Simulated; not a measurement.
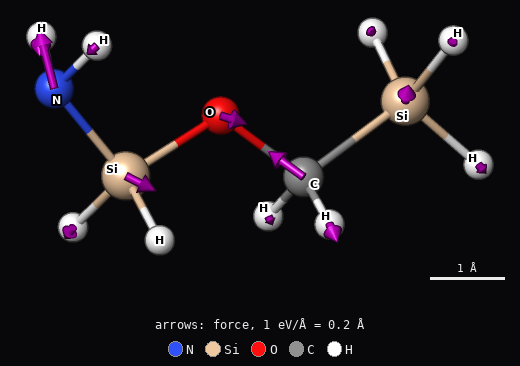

Starting geometry of CH9NOSi2 with the computed forces as purple arrows. Style: ball-and-stick. Shown at a tilt.

The run was meant to prepare an end point of a later path (inversion) calculation, from a guessed geometry; whether the relaxed structure still is that end point isn't judged here.

Computed with an electronic-structure code, RKS r2SCAN-D4/6-31G*. (no spin polarisation; force threshold 0.015 eV/Å; at most 40 steps)

Is this structure relaxed? If not, where do the atoms go?

It isn't relaxed: the largest force vector, on the N atom, is 4.29 eV/Å. The final displacements follow the starting forces only in part (cosine between the two patterns 0.30). Over 6 geometry steps the energy falls by 62.2 kJ/mol. The largest force component goes from 3.7 to 0.005 eV/Å. An H atom moves most after the best rigid fit: 0.41 Å. By element the largest moves are H 0.41 Å, O 0.18 Å, Si 0.17 Å, N 0.11 Å, C 0.09 Å. Near-neighbour distances that change, for instance: C–O 1.511 → 1.436 Å, H–N 1.079 → 1.013 Å, N–Si 1.651 → 1.714 Å, H–Si 1.430 → 1.491 Å. Bond angles that change, for instance: Si–N–H 106.8° → 119.7°, Si–N–H 107.8° → 119.8°, H–N–H 100.2° → 110.6°. Cost: 13 s on 2 threads of AMD EPYC 9R45 96-Core Processor (Zen 5), with other jobs on the host, peak memory 0.2 GiB.
